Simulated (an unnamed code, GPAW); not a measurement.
# 1T-PtSeTe under Ga2SeTe, AA': converging a work function, part 2 of 3

Aim: the settings at which the work function of 1T-PtSeTe under Ga2SeTe, AA' stops moving. Where a layer proves gapped, the work function hangs on where the smearing puts the Fermi level, and the band edges take its place.

GPAW 26.7.0 and the unnamed code; unnamed-code plane waves; layer without images along its normal, relaxation of atoms and in-plane cell, with D3(BJ) dispersion (the session's first sound run).

So far. Step 2 (Relaxation): The relaxation lowered the energy of the cell by 0.589 eV.

## 3. The slab's potential

With the geometry fixed, the planar mean of the potential gives the vacuum level on each side.

This step: GPAW, PAW setups; slab in vacuum (GPAW 26.7.0).

The cell differs from the one that the last finished run ended in (c 44.093 → 24.625 Å).

run.py reads:

```python
import json
import numpy as np
from ase import Atoms
from gpaw import GPAW, PW

slab = Atoms(
    ['Te', 'Pt', 'Se', 'Te', 'Ga', 'Ga', 'Se'],
    positions=[
        [1.94504, 1.12297, 7.00000],
        [0.00000, -0.00000, 8.40468],
        [-0.00000, 2.24594, 9.68241],
        [0.00000, -0.00000, 12.68595],
        [-0.00000, 2.24594, 14.05673],
        [-0.00000, 2.24594, 16.49982],
        [0.00000, -0.00000, 17.62524]],
    cell=[[3.89008, -0.0, 0.0], [-1.94504, 3.36891, 0.0], [0.0, 0.0, 24.6252]],
    pbc=[True, True, False])

slab.calc = GPAW(mode=PW(400), xc='PBE', kpts={'size': (9, 9, 1), 'gamma': True},
                 occupations={'name': 'fermi-dirac', 'width': 0.05}, nbands='140%',
                 convergence={'density': 1e-05}, maxiter=200,
                 poissonsolver={'dipolelayer': 'xy'},
                 symmetry={'tolerance': 1e-3}, txt='slab.txt')
result = {}
energy = slab.get_potential_energy()
fermi = slab.calc.get_fermi_level()
v = slab.calc.get_electrostatic_potential().mean((0, 1)) - fermi
n = slab.calc.get_pseudo_density().mean((0, 1))
L = slab.cell[2, 2]
z = np.arange(len(v)) * L / len(v)
low, high = slab.positions[:, 2].min(), slab.positions[:, 2].max()
below, above = np.interp([low - 4.8, high + 4.8], z, v)
slopes = [np.interp(x, z, np.gradient(v, z)) for x in (low - 4.8, high + 4.8)]
eps = np.array([[slab.calc.get_eigenvalues(k, s) for k in range(len(slab.calc.get_ibz_k_points()))]
                for s in range(slab.calc.get_number_of_spins())]) - fermi
top, bottom = eps[eps < 0].max(), eps[eps > 0].min()
dipole = slab.get_dipole_moment()[2]
print(f'energy {energy:.4f} eV, Fermi level {fermi:.4f} eV, dipole {dipole:.5f} e A')
print(f'potential 4.8 A off the faces, from the Fermi level: lower {below:.4f} eV, upper {above:.4f} eV')
print(f'slope of the potential there: lower {slopes[0]:.5f}, upper {slopes[1]:.5f} eV/A')
print(f'nearest levels on the mesh: {top:.4f} and {bottom:.4f} eV')
print('magnetic moment', round(slab.get_magnetic_moment(), 3))
result.update(energy=energy, fermi=fermi, dipole=dipole, below=below, above=above, slopes=slopes, edges=[top, bottom],
              z=z.tolist(), v=v.tolist(), n=n.tolist(), positions=slab.positions.tolist(),
              forces=slab.get_forces(apply_constraint=False).tolist(), moments=slab.get_magnetic_moments().tolist())
json.dump(result, open('result.json', 'w'))
```

Command:

```console
> OMP_NUM_THREADS=1 OPENBLAS_NUM_THREADS=1 python run.py
```

The log of the run:

```text
energy -28.3797 eV, Fermi level 1.2728 eV, dipole -0.05908 e A
potential 4.8 A off the faces, from the Fermi level: lower 4.1397 eV, upper 4.9443 eV
slope of the potential there: lower -0.00041, upper -0.00003 eV/A
nearest levels on the mesh: -0.2410 and 0.2083 eV
magnetic moment 0.0
```

Numbers from this step:

| Property | Result |
| --- | --- |
| dipole along the normal | -0.05908 e·Å |
| levels nearest the Fermi level on the mesh | -0.2410, 0.2083 eV from the Fermi level |
| upper work function | 4.944 eV |
| lower work function | 4.140 eV |
| upper ionisation energy | 5.185 eV |

The electrostatic potential energy of an electron (without an applied field's), less the Fermi level, planar mean oscillates, so the rows of the table below give means over windows of 2 Å about each position, cut where the curve ends. Its maxima inside the range that stand out by 2 % of the span (Å: eV): 7.7: -8.20, 9.0: -7.60, 11.1: 3.48, 13.5: -6.53, 15.3: 2.08, 16.9: -7.90. Its minima: 7.0: -17.4, 8.4: -13.7, 9.6: -14.5, 12.7: -17.0, 14.1: -8.76, 16.5: -9.12, 17.6: -14.9.

Table of electrostatic potential energy of an electron (without an applied field's), less the Fermi level, planar mean by z; means over each step:

```tsv
z (Å)	electrostatic potential energy of an electron (without an applied field's), less the Fermi level, planar mean (eV)
0	4.21
2	4.14
4	4.09
6	-2.60
8	-11.6
10	-5.56
12	-5.26
14	-6.03
16	-3.33
18	-5.40
20	4.82
22	4.94
24	4.92
```

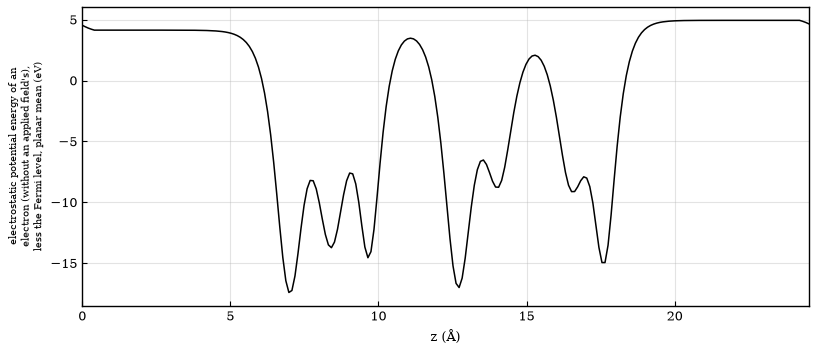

Electrostatic potential energy of an electron (without an applied field's), less the Fermi level, planar mean against z.

The pseudo valence density, planar mean oscillates, so the rows of the table below give means over windows of 1 Å about each position, cut where the curve ends. Its maxima inside the range that stand out by 2 % of the span (Å: e/Å³): 6.6: 0.243, 8.4: 1.31, 10.1: 0.289, 12.1: 0.248, 13.3: 0.350, 14.6: 0.146, 16.0: 0.147, 17.2: 0.388, 18.1: 0.288. Its minima: 7.0: 0.107, 9.6: 0.199, 11.1: 0.0591, 12.7: 0.111, 14.2: 0.0438, 15.2: 0.0956, 16.4: 0.0538, 17.6: 0.183.

Pseudo valence density, planar mean against z; means over each step:

```tsv
z (Å)	pseudo valence density, planar mean (e/Å³)
3	6.7e-5
4	8.9e-4
5	0.0132
6	0.135
7	0.216
8	0.816
9	0.662
10	0.238
11	0.0848
12	0.185
13	0.241
14	0.140
15	0.114
16	0.113
17	0.271
18	0.229
19	0.0484
20	0.00262
21	1.5e-4
22	9.0e-6
```

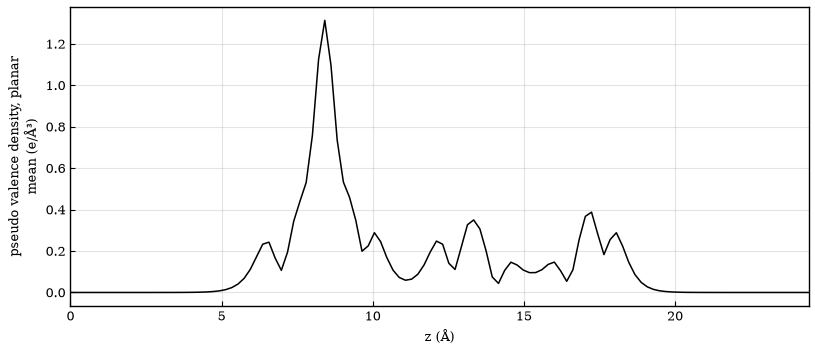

Pseudo valence density, planar mean against z.

Force by atom:

```tsv
atom	x (eV/Å)	y (eV/Å)	z (eV/Å)	size
Te1	0.000	0.000	-0.042	0.042
Pt2	0.000	0.000	-0.146	0.146
Se3	0.000	0.000	-0.017	0.017
Te4	0.000	0.000	0.001	0.001
Ga5	0.000	0.000	-0.016	0.016
Ga6	0.000	0.000	0.057	0.057
Se7	0.000	0.000	0.162	0.162
```

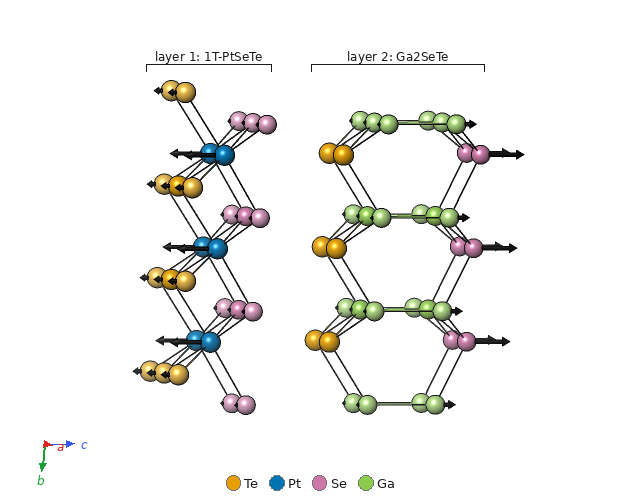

Force as arrows, the longest 0.162 eV/Å. 1×2×1 cells are drawn. Some periodic images of atoms are drawn too.

The layer is gapped, so the Fermi level lies somewhere inside the gap, set by smearing and numerics, and these work functions are no property of the material; the band edges below the vacuum level are. The potential is flat to 4.1e-4 eV/Å where it is read, so the vacuum is wide enough. The geometry is the other program's minimum (found with a dispersion term); here the largest force on a free atom is 0.16 eV/Å.

## 4. Cutoff 200

The cutoff limits how sharply the smooth valence waves can vary, which tells mostly near the atoms.

Changes to run.py since step 3:

```diff
@@ -18,3 +18,3 @@
 
-slab.calc = GPAW(mode=PW(400), xc='PBE', kpts={'size': (9, 9, 1), 'gamma': True},
+slab.calc = GPAW(mode=PW(200), xc='PBE', kpts={'size': (9, 9, 1), 'gamma': True},
                  occupations={'name': 'fermi-dirac', 'width': 0.05}, nbands='140%',
```

The log of the run:

```text
energy -27.1202 eV, Fermi level 1.2935 eV, dipole -0.06057 e A
potential 4.8 A off the faces, from the Fermi level: lower 4.1115 eV, upper 4.9468 eV
slope of the potential there: lower 0.00018, upper 0.00078 eV/A
nearest levels on the mesh: -0.2535 and 0.2206 eV
magnetic moment 0.0
```

The run finished. A setting was moved off its sound value on purpose, so it serves as a test and not as the result.

The fault put into the input: a cutoff under that of the base run: the energy of the cell lies 1.3 eV from the base value, and the gap on the mesh is 0.474 eV against 0.449 (ecut = 200).

Side by side:

```tsv
quantity	this run	sound run	difference
dipole along the normal (e·Å)	-0.060568	-0.059080	-0.00149
upper work function (eV)	4.9468	4.9443	0.00251
lower work function (eV)	4.1115	4.1397	-0.0283
upper ionisation energy (eV)	5.2004	5.1853	0.0151
```

## 5. Cutoff 300

The cutoff limits how sharply the smooth valence waves can vary, which tells mostly near the atoms.

Changes to run.py since step 4:

```diff
@@ -18,3 +18,3 @@
 
-slab.calc = GPAW(mode=PW(200), xc='PBE', kpts={'size': (9, 9, 1), 'gamma': True},
+slab.calc = GPAW(mode=PW(300), xc='PBE', kpts={'size': (9, 9, 1), 'gamma': True},
                  occupations={'name': 'fermi-dirac', 'width': 0.05}, nbands='140%',
```

The log of the run:

```text
energy -28.0110 eV, Fermi level 1.2775 eV, dipole -0.05992 e A
potential 4.8 A off the faces, from the Fermi level: lower 4.1333 eV, upper 4.9447 eV
slope of the potential there: lower -0.00086, upper -0.00024 eV/A
nearest levels on the mesh: -0.2432 and 0.2104 eV
magnetic moment 0.0
```

The run finished. A setting was moved off its sound value on purpose, so it serves as a test and not as the result.

The fault put into the input: a cutoff under that of the base run: the energy of the cell lies 0.37 eV from the base value, and the gap on the mesh is 0.454 eV against 0.449 (ecut = 300).

The two runs compared:

```tsv
quantity	this run	sound run	difference
dipole along the normal (e·Å)	-0.059922	-0.059080	-8.4e-4
upper work function (eV)	4.9447	4.9443	3.4e-4
lower work function (eV)	4.1333	4.1397	-0.00640
upper ionisation energy (eV)	5.1878	5.1853	0.00253
```

## 6. Cutoff 700: ecut = 700

The cutoff limits how sharply the smooth valence waves can vary, which tells mostly near the atoms.

Changes to run.py since step 5:

```diff
@@ -18,3 +18,3 @@
 
-slab.calc = GPAW(mode=PW(300), xc='PBE', kpts={'size': (9, 9, 1), 'gamma': True},
+slab.calc = GPAW(mode=PW(700), xc='PBE', kpts={'size': (9, 9, 1), 'gamma': True},
                  occupations={'name': 'fermi-dirac', 'width': 0.05}, nbands='140%',
```

The log of the run:

```text
energy -28.4572 eV, Fermi level 1.2726 eV, dipole -0.05888 e A
potential 4.8 A off the faces, from the Fermi level: lower 4.1409 eV, upper 4.9423 eV
slope of the potential there: lower -0.00036, upper 0.00001 eV/A
nearest levels on the mesh: -0.2412 and 0.2086 eV
magnetic moment 0.0
```

This step gave:

* dipole along the normal: -0.05888 e·Å
* levels nearest the Fermi level on the mesh: -0.2412, 0.2086 eV from the Fermi level
* upper work function: 4.942 eV
* lower work function: 4.141 eV
* upper ionisation energy: 5.184 eV

The electrostatic potential energy of an electron (without an applied field's), less the Fermi level, planar mean oscillates, so the rows of the table below give means over windows of 1 Å about each position, cut where the curve ends. Its maxima inside the range that stand out by 2 % of the span (Å: eV): 7.8: -8.16, 9.1: -7.53, 11.1: 3.48, 13.5: -6.53, 15.2: 2.07, 16.9: -7.90. Its minima: 7.0: -17.5, 8.4: -13.7, 9.7: -14.5, 12.7: -17.0, 14.0: -8.82, 16.6: -9.12, 17.6: -15.1.

Table of electrostatic potential energy of an electron (without an applied field's), less the Fermi level, planar mean by z; means over each step:

```tsv
z (Å)	electrostatic potential energy of an electron (without an applied field's), less the Fermi level, planar mean (eV)
0	4.29
1	4.14
2	4.14
3	4.14
4	4.12
5	3.82
6	-0.292
7	-13.9
8	-10.7
9	-9.91
10	-7.74
11	2.89
12	-4.24
13	-12.3
14	-7.23
15	0.593
16	-3.32
17	-9.59
18	-7.10
19	3.92
20	4.89
21	4.94
22	4.94
23	4.94
24	4.91
```

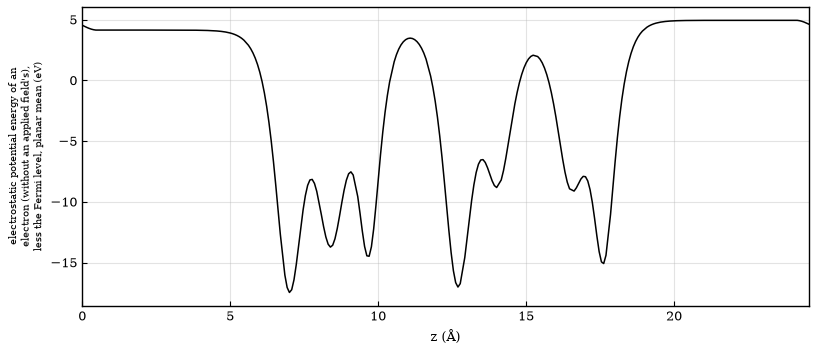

Electrostatic potential energy of an electron (without an applied field's), less the Fermi level, planar mean against z.

The pseudo valence density, planar mean oscillates, so the rows of the table below give means over windows of 2 Å about each position, cut where the curve ends. Its maxima inside the range that stand out by 2 % of the span (Å: e/Å³): 6.5: 0.248, 8.5: 1.29, 10.0: 0.283, 12.2: 0.253, 13.2: 0.348, 14.6: 0.146, 16.0: 0.147, 17.2: 0.388, 18.0: 0.292. Its minima: 6.9: 0.110, 9.7: 0.186, 11.1: 0.0591, 12.6: 0.108, 14.2: 0.0438, 15.2: 0.0945, 16.5: 0.0548, 17.7: 0.189.

Table of pseudo valence density, planar mean by z; means over each step:

```tsv
z (Å)	pseudo valence density, planar mean (e/Å³)
2	1.0e-5
4	0.00181
6	0.117
8	0.694
10	0.253
12	0.150
14	0.182
16	0.132
18	0.219
20	0.00608
22	1.9e-5
```

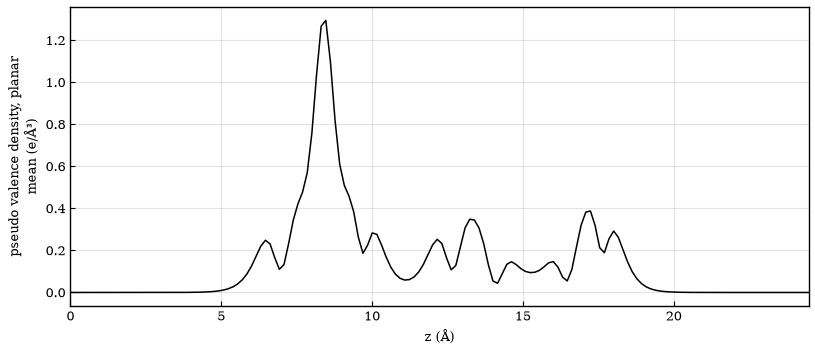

Pseudo valence density, planar mean against z.

Force by atom:

```tsv
atom	x (eV/Å)	y (eV/Å)	z (eV/Å)	size
Te1	0.000	0.000	-0.040	0.040
Pt2	0.000	0.000	-0.145	0.145
Se3	0.000	0.000	-0.018	0.018
Te4	0.000	0.000	0.002	0.002
Ga5	0.000	0.000	-0.018	0.018
Ga6	0.000	0.000	0.057	0.057
Se7	0.000	0.000	0.162	0.162
```

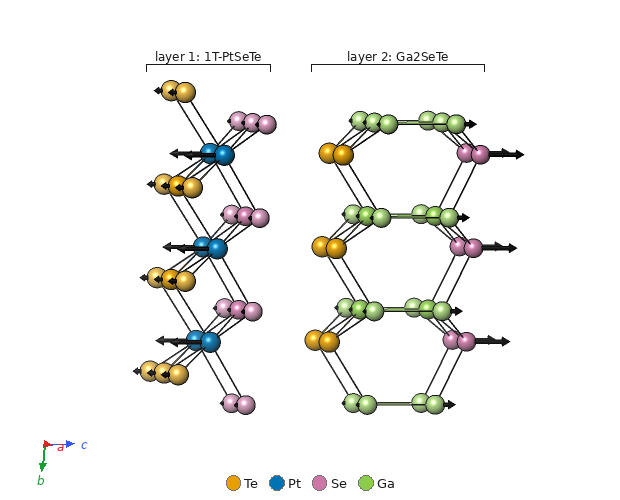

Force as arrows, the longest 0.162 eV/Å. 1×2×1 cells are drawn. Some periodic images of atoms are drawn too.

The highest filled level lies 0.241 eV under the Fermi level, so the ionisation energy from the upper face is 4.942 + 0.241 = 5.184 eV, against 5.185 eV in the base run.

## 7. K mesh 3×3

The mesh in the plane samples the bands: a metal's Fermi level needs it dense, and band edges must lie on it.

Changes to run.py since step 6:

```diff
@@ -18,3 +18,3 @@
 
-slab.calc = GPAW(mode=PW(700), xc='PBE', kpts={'size': (9, 9, 1), 'gamma': True},
+slab.calc = GPAW(mode=PW(400), xc='PBE', kpts={'size': (3, 3, 1), 'gamma': True},
                  occupations={'name': 'fermi-dirac', 'width': 0.05}, nbands='140%',
```

The log of the run:

```text
energy -27.9566 eV, Fermi level 1.2217 eV, dipole -0.07925 e A
potential 4.8 A off the faces, from the Fermi level: lower 4.0115 eV, upper 5.0946 eV
slope of the potential there: lower -0.00036, upper -0.00002 eV/A
nearest levels on the mesh: -0.2207 and 0.2185 eV
magnetic moment 0.0
```

The run finished with changed settings (kpts = [3, 3]); it serves as a test.

The two runs compared:

```tsv
quantity	this run	sound run	difference
dipole along the normal (e·Å)	-0.079254	-0.059080	-0.0202
upper work function (eV)	5.0946	4.9443	0.150
lower work function (eV)	4.0115	4.1397	-0.128
upper ionisation energy (eV)	5.3153	5.1853	0.130
```

One result that differs is the dipole along the normal, -0.0793 e·Å against -0.0591 e·Å.

## 8. K mesh 5×5

The mesh in the plane samples the bands: a metal's Fermi level needs it dense, and band edges must lie on it.

Changes to run.py since step 7:

```diff
@@ -18,3 +18,3 @@
 
-slab.calc = GPAW(mode=PW(400), xc='PBE', kpts={'size': (3, 3, 1), 'gamma': True},
+slab.calc = GPAW(mode=PW(400), xc='PBE', kpts={'size': (5, 5, 1), 'gamma': True},
                  occupations={'name': 'fermi-dirac', 'width': 0.05}, nbands='140%',
```

The log of the run:

```text
energy -28.3134 eV, Fermi level 1.2762 eV, dipole -0.05123 e A
potential 4.8 A off the faces, from the Fermi level: lower 4.1942 eV, upper 4.8904 eV
slope of the potential there: lower -0.00039, upper -0.00002 eV/A
nearest levels on the mesh: -0.3874 and 0.4672 eV
magnetic moment 0.0
```

The run finished with changed settings (kpts = [5, 5]); it serves as a test.

The two runs compared:

```tsv
quantity	this run	sound run	difference
dipole along the normal (e·Å)	-0.051225	-0.059080	0.00785
upper work function (eV)	4.8904	4.9443	-0.0540
lower work function (eV)	4.1942	4.1397	0.0545
upper ionisation energy (eV)	5.2777	5.1853	0.0924
```

One result that differs is the dipole along the normal, -0.0512 e·Å against -0.0591 e·Å.

## 9. K mesh 14×14: kpts = [14, 14]

The mesh in the plane samples the bands: a metal's Fermi level needs it dense, and band edges must lie on it.

Changes to run.py since step 8:

```diff
@@ -18,3 +18,3 @@
 
-slab.calc = GPAW(mode=PW(400), xc='PBE', kpts={'size': (5, 5, 1), 'gamma': True},
+slab.calc = GPAW(mode=PW(400), xc='PBE', kpts={'size': (14, 14, 1), 'gamma': True},
                  occupations={'name': 'fermi-dirac', 'width': 0.05}, nbands='140%',
```

The log of the run:

```text
energy -28.3803 eV, Fermi level 1.2642 eV, dipole -0.05930 e A
potential 4.8 A off the faces, from the Fermi level: lower 4.1466 eV, upper 4.9543 eV
slope of the potential there: lower -0.00041, upper -0.00003 eV/A
nearest levels on the mesh: -0.2210 and 0.2302 eV
magnetic moment 0.0
```

This step gave:

```
dipole along the normal                    : -0.05930 e·Å
levels nearest the Fermi level on the mesh : -0.2210, 0.2302 eV from the Fermi level
upper work function                        : 4.954 eV
lower work function                        : 4.147 eV
upper ionisation energy                    : 5.175 eV
```

The highest filled level lies 0.221 eV under the Fermi level, so the ionisation energy from the upper face is 4.954 + 0.221 = 5.175 eV, against 5.185 eV in the base run.

## 10. Scheme Methfessel-Paxton of order 0 (Gaussian), smearing 0.1

Smearing changes the occupations near the Fermi level, and with them the level itself. Smearing helps the SCF of a metal converge, but it blurs occupations at band edges near the Fermi level.

Changes to run.py since step 9:

```diff
@@ -18,4 +18,4 @@
 
-slab.calc = GPAW(mode=PW(400), xc='PBE', kpts={'size': (14, 14, 1), 'gamma': True},
-                 occupations={'name': 'fermi-dirac', 'width': 0.05}, nbands='140%',
+slab.calc = GPAW(mode=PW(400), xc='PBE', kpts={'size': (9, 9, 1), 'gamma': True},
+                 occupations={'name': 'methfessel-paxton', 'width': 0.1}, nbands='140%',
                  convergence={'density': 1e-05}, maxiter=200,
```

The log of the run:

```text
energy -28.3800 eV, Fermi level 1.2665 eV, dipole -0.05948 e A
potential 4.8 A off the faces, from the Fermi level: lower 4.1432 eV, upper 4.9532 eV
slope of the potential there: lower -0.00041, upper -0.00003 eV/A
nearest levels on the mesh: -0.2348 and 0.2123 eV
magnetic moment 0.0
```

Numbers from this step:

| Item | Value |
| --- | --- |
| dipole along the normal | -0.05948 e·Å |
| levels nearest the Fermi level on the mesh | -0.2348, 0.2123 eV from the Fermi level |
| upper work function | 4.953 eV |
| lower work function | 4.143 eV |
| upper ionisation energy | 5.188 eV |

The highest filled level lies 0.235 eV under the Fermi level, so the ionisation energy from the upper face is 4.953 + 0.235 = 5.188 eV, against 5.185 eV in the base run.

[end of part 2 of 3]

[Logs are printed without paths, hosts, clocks, repeated set-up lines and the standing remarks that a program may print on its own settings, such as how far it seeks lower states.]

[Hosts, paths, dates, database ids (printed as entryN), source tags and the programs' standing remarks are cut or masked in the printed files.]
